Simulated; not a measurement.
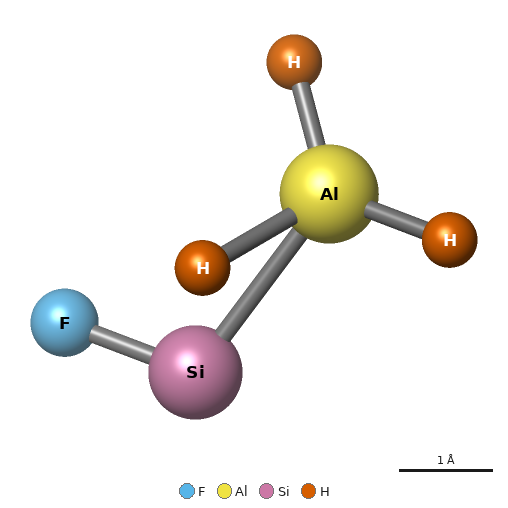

A ball-and-stick model of a molecule.

Charge 0, doublet.

What is the molecular formula?

AlFH₃Si, 6 atoms: 1 aluminium, 1 fluorine, 3 hydrogen and 1 silicon.

Which point group does it belong to?

C1.

More results for the same structure follow; atom numbers are the same in all pictures, views and colours differ. The geometry was computed by an optimisation with PBE0-D4/def2-TZVP. No frequency run is at hand to confirm it as a minimum.

## Electronic properties

No frequency run is at hand to confirm it as a minimum. Method: UKS PBE0-D4/def2-TZVPP.

What does the calculation give?

- HOMO energy (Kohn–Sham orbital): −6.40 eV
- ⟨S²⟩ of the determinant: 0.763

## Dipole moment

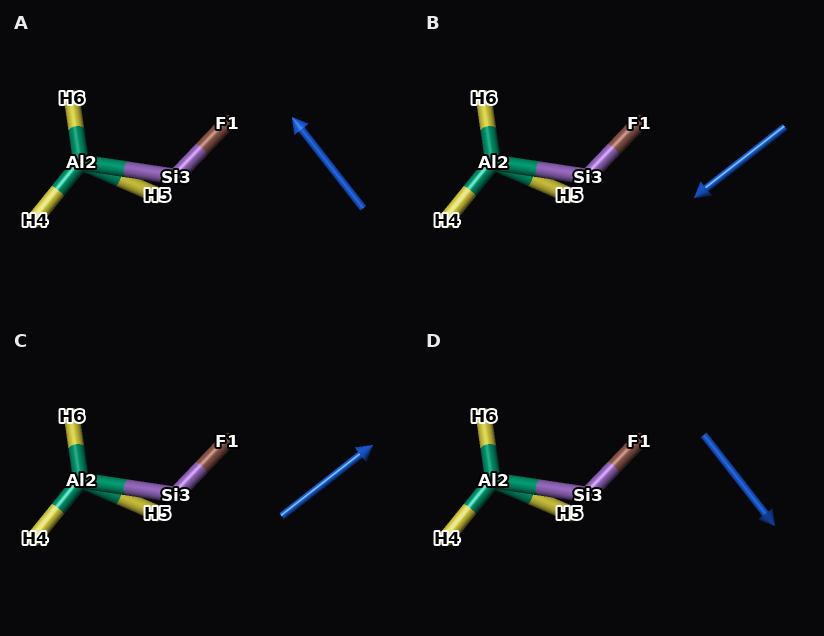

The same molecule four times, each with an arrow. No frequency run is at hand to confirm it as a minimum. Properties computed with UKS PBE0-D4/def2-TZVP.

Which arrow points along the dipole moment, from the negative to the positive end?

B. The dipole moment is 0.89 D; it points from the side of F1 to the side of H4 (the outermost atoms at the two ends).

## Charges

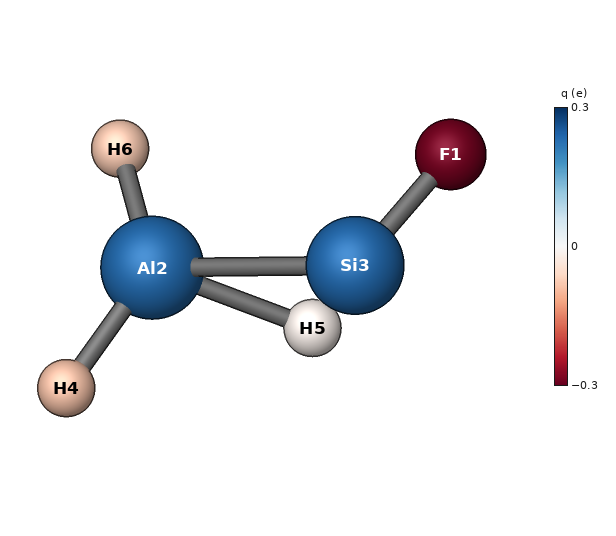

Atoms are coloured by their Mulliken charges. No frequency run is at hand to confirm it as a minimum. Method: UKS PBE0-D4/def2-TZVP.

Which atom carries the highest charge (most positive or least negative)?

Al2, Si3 (0.23 e).

And the lowest?

F1 (−0.29 e).

List the Mulliken charges.

```json
{"atom": "F1", "value (e)": "−0.29"}
{"atom": "Al2", "value (e)": "0.23"}
{"atom": "Si3", "value (e)": "0.23"}
{"atom": "H4", "value (e)": "−0.08"}
{"atom": "H5", "value (e)": "−0.02"}
{"atom": "H6", "value (e)": "−0.08"}
```

Mulliken values depend strongly on the basis set and can even reverse the polarity of a bond.

Wall time of the runs with 6 atoms in the input: PBE0-D4/def2-TZVPP, 4.4 s; PBE0-D4/def2-TZVP, 27 s. They ran on 2 threads of Intel Xeon Platinum 8259CL. Launch command: `dft run in.yaml --threads 2 --pin off --events-out ev --progress --plain --max-ram 4352MiB`. This isn't a like-for-like benchmark. The hosts were shared, and the program was a development build.
